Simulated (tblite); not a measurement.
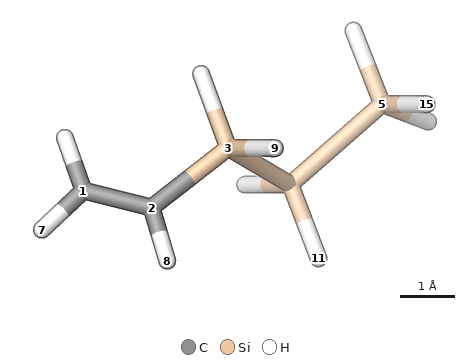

Fig. 1: The starting structure (stick view, seen at a tilt; atoms are numbered from 1 in the order of the input).

**Geometry relaxation, with input and output: C2H10Si3 (part 1 of 2)**

C2H10Si3, SMILES C=C[SiH2][SiH2][SiH3], computed with GFN2-xTB geometry optimisation, gas phase (tblite 0.8.0).

It belongs to a series of runs on one base structure; here: H on Si replaced by vinyl.

The input:
```
{"job": {"kind": "relax", "xc": "GFN2-xTB", "basis": "xTB"}, "charge": 0, "multiplicity": 1}
C     -3.122500     0.273200    -0.573900
C     -2.210000    -0.448300     0.053700
Si    -0.651800     0.183600     0.827200
Si     1.177300    -0.594200    -0.324000
Si     2.972500     0.295700     0.803000
H     -3.049300     1.351600    -0.702300
H     -4.017300    -0.193900    -0.990200
H     -2.339800    -1.519600     0.172100
H     -0.600200    -0.260300     2.241300
H     -0.679100     1.672800     0.806800
H      1.215600    -2.095500    -0.287200
H      1.153700    -0.169100    -1.741100
H      2.913800     1.784300     0.773600
H      4.253200    -0.137200     0.162000
H      2.979600    -0.135100     2.217600
```

The first line tells a small driver script what to run in tblite; the rest is the geometry in Å.

Launched with:
```bash
OMP_NUM_THREADS=1 python <driver script> task.json out
```

Output:
```
step      E/eV     max force
  0    -394.23733    0.722
  1    -394.26878    0.368
  2    -394.29199    0.504
  3    -394.30035    0.333
  4    -394.31265    0.330
  5    -394.32017    0.280
  6    -394.32533    0.205
  7    -394.33477    0.288
  8    -394.34170    0.248
  9    -394.34592    0.131
 10    -394.34788    0.098
 11    -394.34952    0.113
 12    -394.35166    0.151
 13    -394.35427    0.151
 14    -394.35659    0.124
 15    -394.35808    0.090
 16    -394.35907    0.065
 17    -394.36013    0.102
 18    -394.36156    0.124
 19    -394.36324    0.126
 20    -394.36474    0.115
 21    -394.36588    0.083
 22    -394.36690    0.070
 23    -394.36808    0.079
 24    -394.36938    0.108
 25    -394.37049    0.094
 26    -394.37123    0.066
 27    -394.37178    0.060
 28    -394.37244    0.078
 29    -394.37330    0.105
 30    -394.37426    0.103
 31    -394.37511    0.077
 32    -394.37572    0.058
 33    -394.37615    0.058
 34    -394.37652    0.054
 35    -394.37684    0.048
 36    -394.37713    0.048
 37    -394.37743    0.050
 38    -394.37769    0.041
 39    -394.37786    0.030
 40    -394.37796    0.024
 41    -394.37806    0.029
 42    -394.37818    0.032
 43    -394.37831    0.032
 44    -394.37843    0.029
 45    -394.37855    0.031
 46    -394.37868    0.037
 47    -394.37887    0.047
 48    -394.37910    0.042
 49    -394.37932    0.034
 50    -394.37950    0.043
 51    -394.37969    0.048
 52    -394.37993    0.043
 53    -394.38021    0.037
 54    -394.38045    0.052
 55    -394.38064    0.056
 56    -394.38082    0.045
 57    -394.38102    0.040
 58    -394.38121    0.030
 59    -394.38134    0.023
 60    -394.38141    0.023
 61    -394.38149    0.028
 62    -394.38161    0.036
 63    -394.38177    0.036
 64    -394.38190    0.023
 65    -394.38195    0.014
 66    -394.38197    0.016
 67    -394.38199    0.016
 68    -394.38202    0.021
 69    -394.38206    0.018
 70    -394.38209    0.021
 71    -394.38212    0.020
 72    -394.38214    0.016
 73    -394.38217    0.017
 74    -394.38219    0.012
 75    -394.38220    0.007
```

Trajectory as extended XYZ (Å, eV, eV/Å), 32 of the 76 frames kept, from step=0 to step=75:
```
15
Properties=species:S:1:pos:R:3:forces:R:3 step=0 energy=-394.23733
C    -3.1225    0.2732   -0.5739   -0.4890  -0.1120  -0.2190
C    -2.2100   -0.4483    0.0537   -0.2840  -0.0920   0.1490
Si   -0.6518    0.1836    0.8272    0.3020   0.5830   0.3010
Si    1.1773   -0.5942   -0.3240    0.1020  -0.3410   0.0030
Si    2.9725    0.2957    0.8030    0.5520   0.0760  -0.1910
H    -3.0493    1.3516   -0.7023    0.0690  -0.3920   0.0840
H    -4.0173   -0.1939   -0.9902    0.2480   0.2480   0.0370
H    -2.3398   -1.5196    0.1721   -0.2380   0.0390  -0.1940
H    -0.6002   -0.2603    2.2413   -0.0870   0.1090  -0.1870
H    -0.6791    1.6728    0.8068   -0.0410  -0.3210   0.1000
H     1.2156   -2.0955   -0.2872   -0.0010   0.4770  -0.1830
H     1.1537   -0.1691   -1.7411    0.0090  -0.2100   0.1370
H     2.9138    1.7843    0.7736    0.1070  -0.4380   0.0650
H     4.2532   -0.1372    0.1620   -0.3320   0.2440   0.3550
H     2.9796   -0.1351    2.2176    0.0840   0.1280  -0.2560
15
Properties=species:S:1:pos:R:3:forces:R:3 step=2 energy=-394.29199
C    -3.1326    0.2656   -0.5765   -0.1200   0.1260  -0.0490
C    -2.2235   -0.4453    0.0597    0.2930  -0.1710   0.3730
Si   -0.6423    0.2046    0.8367   -0.1230  -0.1840  -0.1570
Si    1.1828   -0.6057   -0.3219    0.0810   0.2130   0.1430
Si    2.9937    0.2975    0.7947   -0.1310  -0.0910  -0.0240
H    -3.0463    1.3352   -0.6988    0.0300  -0.0750   0.0290
H    -4.0134   -0.1858   -0.9925   -0.2040  -0.0310  -0.1700
H    -2.3518   -1.5195    0.1631   -0.1650   0.0730  -0.1100
H    -0.6044   -0.2550    2.2339   -0.0630   0.0740  -0.0020
H    -0.6812    1.6618    0.8119   -0.0400   0.1810   0.0910
H     1.2156   -2.0754   -0.2963    0.0060   0.0230  -0.1460
H     1.1541   -0.1797   -1.7346    0.0090  -0.1760   0.0760
H     2.9193    1.7649    0.7766    0.1000  -0.1060   0.0340
H     4.2416   -0.1263    0.1776    0.2330   0.0600   0.0680
H     2.9841   -0.1288    2.2050    0.0940   0.0850  -0.1570
15
Properties=species:S:1:pos:R:3:forces:R:3 step=5 energy=-394.32017
C    -3.1385    0.2568   -0.5726   -0.0290  -0.0040   0.0150
C    -2.2286   -0.4482    0.0821   -0.2350  -0.0230  -0.1510
Si   -0.6453    0.2042    0.8307   -0.0860   0.0530   0.0190
Si    1.1914   -0.5929   -0.3081   -0.1040  -0.0050  -0.0280
Si    2.9967    0.2892    0.7858    0.1180  -0.0280  -0.0510
H    -3.0416    1.3229   -0.6940   -0.0070   0.0460   0.0170
H    -4.0260   -0.1826   -1.0086    0.0810   0.0050   0.0070
H    -2.3755   -1.5176    0.1489   -0.0520  -0.1160   0.0580
H    -0.6134   -0.2440    2.2299   -0.0340   0.0420   0.0440
H    -0.6871    1.6712    0.8246   -0.0410   0.0160   0.0500
H     1.2165   -2.0616   -0.3170    0.0130  -0.0250  -0.0640
H     1.1556   -0.2039   -1.7242    0.0150  -0.0590  -0.0380
H     2.9333    1.7464    0.7816    0.0640   0.1170  -0.0020
H     4.2614   -0.1139    0.1935    0.2310   0.0140   0.0080
H     2.9969   -0.1179    2.1858    0.0670  -0.0340   0.1160
15
Properties=species:S:1:pos:R:3:forces:R:3 step=7 energy=-394.33477
C    -3.1471    0.2528   -0.5700   -0.1750   0.1770  -0.1450
C    -2.2487   -0.4551    0.0878    0.0690  -0.1570  -0.0310
Si   -0.6578    0.2069    0.8273   -0.1610   0.0920   0.0930
Si    1.1883   -0.5833   -0.3001   -0.0920  -0.1520  -0.0700
Si    3.0093    0.2810    0.7755    0.2720   0.0830   0.0260
H    -3.0390    1.3187   -0.6890   -0.0410   0.0410   0.0150
H    -4.0296   -0.1804   -1.0207    0.0460   0.0070   0.0190
H    -2.3980   -1.5261    0.1441   -0.0170  -0.0720   0.0950
H    -0.6234   -0.2319    2.2313   -0.0290   0.0250   0.0190
H    -0.6956    1.6804    0.8385   -0.0550  -0.0930   0.0060
H     1.2183   -2.0545   -0.3381    0.0020  -0.0020   0.0120
H     1.1580   -0.2271   -1.7206    0.0060   0.0380  -0.1150
H     2.9497    1.7433    0.7849    0.0530   0.0440  -0.0300
H     4.2985   -0.1036    0.2057    0.0720   0.0220   0.0260
H     3.0128   -0.1131    2.1819    0.0520  -0.0550   0.0800
15
Properties=species:S:1:pos:R:3:forces:R:3 step=10 energy=-394.34788
C    -3.1586    0.2564   -0.5733    0.0260  -0.0310  -0.0200
C    -2.2667   -0.4671    0.0837    0.0320   0.0280  -0.0120
Si   -0.6823    0.2116    0.8306    0.0180  -0.0660   0.0110
Si    1.1798   -0.5829   -0.2977    0.0790   0.0240   0.0080
Si    3.0382    0.2797    0.7703    0.0080   0.0180   0.0320
H    -3.0416    1.3225   -0.6839   -0.0500   0.0010   0.0010
H    -4.0326   -0.1785   -1.0314   -0.0660   0.0300  -0.0300
H    -2.4188   -1.5397    0.1496   -0.0200   0.0440   0.0340
H    -0.6352   -0.2195    2.2359   -0.0420  -0.0020   0.0270
H    -0.7095    1.6823    0.8504   -0.0810  -0.0480  -0.0260
H     1.2198   -2.0526   -0.3537   -0.0110  -0.0250   0.0600
H     1.1604   -0.2423   -1.7282   -0.0080   0.0630  -0.0210
H     2.9697    1.7463    0.7841    0.0600  -0.0330  -0.0390
H     4.3407   -0.0937    0.2171   -0.0010   0.0200   0.0240
H     3.0323   -0.1144    2.1849    0.0560  -0.0240  -0.0510
15
Properties=species:S:1:pos:R:3:forces:R:3 step=12 energy=-394.35166
C    -3.1602    0.2565   -0.5777    0.0350  -0.0670   0.0280
C    -2.2670   -0.4685    0.0798   -0.0990   0.0760  -0.0360
Si   -0.6872    0.2076    0.8340    0.1200  -0.0760  -0.0510
Si    1.1842   -0.5830   -0.2980    0.0620   0.0730   0.0020
Si    3.0483    0.2824    0.7729   -0.0920  -0.0630  -0.0500
H    -3.0478    1.3245   -0.6828   -0.0220  -0.0350  -0.0120
H    -4.0382   -0.1752   -1.0354   -0.0070   0.0320   0.0000
H    -2.4242   -1.5393    0.1559   -0.0170   0.0330  -0.0050
H    -0.6418   -0.2174    2.2400   -0.0430  -0.0170   0.0400
H    -0.7209    1.6762    0.8497   -0.0730  -0.0090  -0.0230
H     1.2190   -2.0551   -0.3498   -0.0040   0.0130   0.0490
H     1.1601   -0.2377   -1.7336   -0.0020   0.0290   0.0810
H     2.9798    1.7453    0.7795    0.0530   0.0300  -0.0230
H     4.3494   -0.0901    0.2214    0.0360   0.0040   0.0030
H     3.0420   -0.1183    2.1827    0.0520  -0.0220  -0.0020
15
Properties=species:S:1:pos:R:3:forces:R:3 step=15 energy=-394.35808
C    -3.1674    0.2533   -0.5854   -0.0380   0.0420   0.0290
C    -2.2767   -0.4683    0.0762   -0.0220  -0.0100   0.0280
Si   -0.6872    0.1936    0.8341    0.0000   0.0110  -0.0250
Si    1.1985   -0.5759   -0.2962   -0.0520  -0.0140   0.0110
Si    3.0640    0.2797    0.7687    0.0150  -0.0130  -0.0370
H    -3.0607    1.3218   -0.6817    0.0320   0.0140  -0.0470
H    -4.0513   -0.1652   -1.0459    0.0320  -0.0320   0.0390
H    -2.4430   -1.5360    0.1643   -0.0030  -0.0180  -0.0400
H    -0.6625   -0.2125    2.2503   -0.0220  -0.0310  -0.0390
H    -0.7538    1.6633    0.8486   -0.0240  -0.0260  -0.0290
H     1.2178   -2.0523   -0.3413    0.0180   0.0650   0.0370
H     1.1603   -0.2307   -1.7317    0.0100   0.0260   0.0860
H     3.0101    1.7435    0.7689    0.0200   0.0300  -0.0050
H     4.3767   -0.0795    0.2339    0.0160  -0.0260  -0.0340
H     3.0709   -0.1268    2.1757    0.0180  -0.0150   0.0260
15
Properties=species:S:1:pos:R:3:forces:R:3 step=17 energy=-394.36013
C    -3.1711    0.2546   -0.5842   -0.0070   0.0340   0.0190
C    -2.2817   -0.4679    0.0774    0.0400  -0.0300   0.0290
Si   -0.6862    0.1901    0.8315   -0.0980   0.0170   0.0220
Si    1.1988   -0.5740   -0.2942   -0.0260   0.0040   0.0680
Si    3.0675    0.2774    0.7647    0.0710   0.0450   0.0430
H    -3.0612    1.3218   -0.6852    0.0280   0.0310  -0.0370
H    -4.0524   -0.1651   -1.0456   -0.0100  -0.0360   0.0270
H    -2.4480   -1.5361    0.1628   -0.0110  -0.0090  -0.0300
H    -0.6695   -0.2140    2.2499   -0.0090  -0.0290  -0.0610
H    -0.7640    1.6587    0.8459   -0.0080  -0.0120  -0.0290
H     1.2189   -2.0467   -0.3362    0.0180   0.0020   0.0290
H     1.1611   -0.2269   -1.7238    0.0060   0.0420  -0.0020
H     3.0193    1.7452    0.7659    0.0140  -0.0360  -0.0040
H     4.3846   -0.0790    0.2342   -0.0160  -0.0270  -0.0350
H     3.0795   -0.1299    2.1754    0.0090   0.0050  -0.0380
15
Properties=species:S:1:pos:R:3:forces:R:3 step=19 energy=-394.36324
C    -3.1765    0.2590   -0.5806    0.0390  -0.0300  -0.0120
C    -2.2883   -0.4687    0.0787    0.0100  -0.0110  -0.0280
Si   -0.6923    0.1849    0.8294   -0.0990   0.0140   0.0380
Si    1.1975   -0.5700   -0.2856    0.0520   0.0660   0.0940
Si    3.0790    0.2775    0.7618    0.0460   0.0390   0.0640
H    -3.0606    1.3252   -0.6946    0.0100  -0.0110   0.0020
H    -4.0545   -0.1677   -1.0416   -0.0380   0.0030   0.0200
H    -2.4563   -1.5372    0.1590   -0.0290   0.0040  -0.0140
H    -0.6820   -0.2200    2.2451    0.0020  -0.0330  -0.0170
H    -0.7826    1.6492    0.8377    0.0070   0.0530  -0.0180
H     1.2222   -2.0388   -0.3229    0.0150  -0.0640   0.0110
H     1.1629   -0.2146   -1.7112    0.0000   0.0320  -0.0400
H     3.0360    1.7466    0.7598    0.0120  -0.0610   0.0060
H     4.3961   -0.0815    0.2304   -0.0370  -0.0280  -0.0380
H     3.0950   -0.1359    2.1729    0.0080   0.0270  -0.0670
15
Properties=species:S:1:pos:R:3:forces:R:3 step=22 energy=-394.36690
C    -3.1819    0.2608   -0.5810   -0.0040  -0.0370  -0.0590
C    -2.2972   -0.4721    0.0763   -0.0180  -0.0160  -0.0530
Si   -0.7076    0.1803    0.8304    0.0420   0.0340  -0.0050
Si    1.2029   -0.5586   -0.2668    0.0170  -0.0010  -0.0160
Si    3.0993    0.2797    0.7621   -0.0170  -0.0290  -0.0350
H    -3.0601    1.3259   -0.7047    0.0000  -0.0390   0.0260
H    -4.0624   -0.1681   -1.0355   -0.0410   0.0350   0.0020
H    -2.4726   -1.5385    0.1538   -0.0290  -0.0230   0.0070
H    -0.6995   -0.2308    2.2405   -0.0040  -0.0290   0.0490
H    -0.8077    1.6435    0.8264    0.0130   0.0650   0.0080
H     1.2282   -2.0331   -0.3053    0.0160   0.0320   0.0030
H     1.1653   -0.1968   -1.6971    0.0050  -0.0060   0.0540
H     3.0613    1.7433    0.7526    0.0150   0.0370   0.0220
H     4.4093   -0.0868    0.2225   -0.0130  -0.0370  -0.0530
H     3.1183   -0.1408    2.1643    0.0180   0.0140   0.0490
15
Properties=species:S:1:pos:R:3:forces:R:3 step=24 energy=-394.36938
C    -3.1849    0.2577   -0.5872   -0.0420   0.0040  -0.0330
C    -2.3031   -0.4767    0.0703    0.0430  -0.0310  -0.0060
Si   -0.7161    0.1821    0.8313    0.0540   0.0210  -0.0080
Si    1.2086   -0.5498   -0.2536   -0.0680  -0.0660  -0.0510
Si    3.1110    0.2792    0.7607   -0.0020  -0.0100  -0.0260
H    -3.0585    1.3217   -0.7082   -0.0040  -0.0060   0.0030
H    -4.0726   -0.1652   -1.0312   -0.0470   0.0210  -0.0310
H    -2.4863   -1.5417    0.1498    0.0020  -0.0250   0.0200
H    -0.7098   -0.2411    2.2411   -0.0140   0.0100   0.0020
H    -0.8199    1.6491    0.8205    0.0110  -0.0130   0.0270
H     1.2341   -2.0275   -0.2953    0.0140   0.0840   0.0050
H     1.1674   -0.1870   -1.6838    0.0090  -0.0090   0.0520
H     3.0778    1.7424    0.7515    0.0220   0.0480   0.0210
H     4.4142   -0.0947    0.2111   -0.0060  -0.0350  -0.0500
H     3.1337   -0.1406    2.1615    0.0270   0.0070   0.0750
15
Properties=species:S:1:pos:R:3:forces:R:3 step=27 energy=-394.37178
C    -3.1896    0.2540   -0.5940   -0.0050  -0.0070   0.0280
C    -2.3061   -0.4824    0.0619   -0.0020   0.0070  -0.0020
Si   -0.7208    0.1839    0.8313   -0.0310  -0.0260  -0.0110
Si    1.2078   -0.5449   -0.2430   -0.0120   0.0310   0.0260
Si    3.1218    0.2788    0.7590   -0.0060   0.0140   0.0350
H    -3.0575    1.3177   -0.7130   -0.0090  -0.0080  -0.0140
H    -4.0867   -0.1606   -1.0291    0.0010   0.0110  -0.0270
H    -2.4978   -1.5465    0.1481    0.0370   0.0090   0.0160
H    -0.7219   -0.2507    2.2402   -0.0160   0.0410  -0.0350
H    -0.8315    1.6517    0.8165    0.0130  -0.0430   0.0400
H     1.2416   -2.0162   -0.2827    0.0050  -0.0190  -0.0060
H     1.1704   -0.1755   -1.6666    0.0020  -0.0020  -0.0320
H     3.0969    1.7457    0.7521    0.0280  -0.0200   0.0160
H     4.4167   -0.1074    0.1929   -0.0390  -0.0170  -0.0240
H     3.1524   -0.1397    2.1649    0.0340   0.0270  -0.0090
15
Properties=species:S:1:pos:R:3:forces:R:3 step=29 energy=-394.37330
C    -3.1940    0.2515   -0.5957    0.0120  -0.0090   0.0160
C    -2.3070   -0.4852    0.0566   -0.0800   0.0260  -0.0110
Si   -0.7249    0.1819    0.8299   -0.0470  -0.0260  -0.0260
Si    1.2046   -0.5411   -0.2366    0.0750   0.0700   0.0240
Si    3.1271    0.2799    0.7612   -0.0240  -0.0070   0.0110
H    -3.0588    1.3149   -0.7170   -0.0040  -0.0100  -0.0080
H    -4.0952   -0.1562   -1.0320    0.0450  -0.0080   0.0060
H    -2.4995   -1.5484    0.1502    0.0320   0.0040  -0.0030
H    -0.7309   -0.2507    2.2364   -0.0150   0.0190   0.0110
H    -0.8368    1.6469    0.8193    0.0090   0.0050   0.0320
H     1.2462   -2.0101   -0.2758   -0.0020  -0.0550  -0.0100
H     1.1724   -0.1691   -1.6600   -0.0020  -0.0060  -0.0290
H     3.1113    1.7470    0.7543    0.0270  -0.0220   0.0130
H     4.4137   -0.1166    0.1797   -0.0590  -0.0060  -0.0040
H     3.1675   -0.1366    2.1680    0.0340   0.0260  -0.0220
15
Properties=species:S:1:pos:R:3:forces:R:3 step=31 energy=-394.37511
C    -3.2011    0.2481   -0.5985    0.0000   0.0190  -0.0240
C    -2.3132   -0.4892    0.0503   -0.0700   0.0100   0.0180
Si   -0.7346    0.1784    0.8264   -0.0050  -0.0020  -0.0150
Si    1.2056   -0.5314   -0.2253    0.0710   0.0020  -0.0290
Si    3.1347    0.2809    0.7643   -0.0190  -0.0100  -0.0160
H    -3.0603    1.3097   -0.7230    0.0010   0.0230  -0.0030
H    -4.1051   -0.1507   -1.0361    0.0400  -0.0470   0.0150
H    -2.5022   -1.5515    0.1517    0.0040  -0.0200  -0.0220
H    -0.7454   -0.2498    2.2320   -0.0170  -0.0080   0.0480
H    -0.8445    1.6420    0.8257   -0.0010   0.0390   0.0160
H     1.2530   -2.0034   -0.2677   -0.0060  -0.0070  -0.0050
H     1.1754   -0.1617   -1.6514    0.0000  -0.0080   0.0000
H     3.1347    1.7463    0.7585    0.0210   0.0090   0.0060
H     4.4066   -0.1297    0.1613   -0.0490  -0.0050   0.0030
H     3.1921   -0.1299    2.1700    0.0290   0.0050   0.0070
15
Properties=species:S:1:pos:R:3:forces:R:3 step=34 energy=-394.37652
C    -3.2059    0.2477   -0.6026    0.0070   0.0030  -0.0090
C    -2.3224   -0.4913    0.0492    0.0370   0.0040   0.0290
Si   -0.7417    0.1765    0.8235    0.0220   0.0140   0.0340
Si    1.2111   -0.5252   -0.2195   -0.0420  -0.0310  -0.0150
Si    3.1383    0.2816    0.7661    0.0040   0.0220   0.0180
H    -3.0608    1.3088   -0.7279   -0.0140   0.0140  -0.0010
H    -4.1089   -0.1529   -1.0376    0.0000  -0.0370  -0.0160
H    -2.5046   -1.5555    0.1493   -0.0290   0.0100  -0.0230
H    -0.7575   -0.2505    2.2323   -0.0110  -0.0040   0.0040
H    -0.8494    1.6426    0.8317   -0.0050   0.0010   0.0030
H     1.2575   -1.9984   -0.2623   -0.0040   0.0090  -0.0040
H     1.1778   -0.1569   -1.6450    0.0060  -0.0020  -0.0150
H     3.1534    1.7466    0.7624    0.0130   0.0150  -0.0030
H     4.3960   -0.1407    0.1471   -0.0010  -0.0130  -0.0100
H     3.2126   -0.1244    2.1719    0.0180  -0.0080   0.0090
15
Properties=species:S:1:pos:R:3:forces:R:3 step=36 energy=-394.37713
C    -3.2063    0.2480   -0.6049    0.0170  -0.0220   0.0170
C    -2.3243   -0.4907    0.0508    0.0320   0.0180  -0.0060
Si   -0.7419    0.1767    0.8249   -0.0020   0.0070   0.0290
Si    1.2108   -0.5257   -0.2203   -0.0360   0.0230   0.0220
Si    3.1383    0.2835    0.7683   -0.0030   0.0070   0.0100
H    -3.0627    1.3104   -0.7297   -0.0250  -0.0280   0.0010
H    -4.1084   -0.1577   -1.0393    0.0240  -0.0040  -0.0130
H    -2.5061   -1.5563    0.1468   -0.0230   0.0400  -0.0140
H    -0.7625   -0.2506    2.2341   -0.0030  -0.0030  -0.0030
H    -0.8506    1.6432    0.8349   -0.0010  -0.0080   0.0000
H     1.2583   -1.9969   -0.2610   -0.0030  -0.0220  -0.0080
H     1.1791   -0.1556   -1.6452    0.0050  -0.0040  -0.0170
H     3.1608    1.7487    0.7638    0.0070   0.0050  -0.0040
H     4.3897   -0.1461    0.1411    0.0030  -0.0080  -0.0060
H     3.2214   -0.1230    2.1743    0.0090  -0.0030  -0.0070
```

Time and hardware: the GFN2-xTB geometry optimisation behind this (15 atoms in its input) took 0.53 s on one thread of Arm Neoverse V1, with a peak memory of 0.18 GiB. The host was shared with other jobs, which can slow a run.
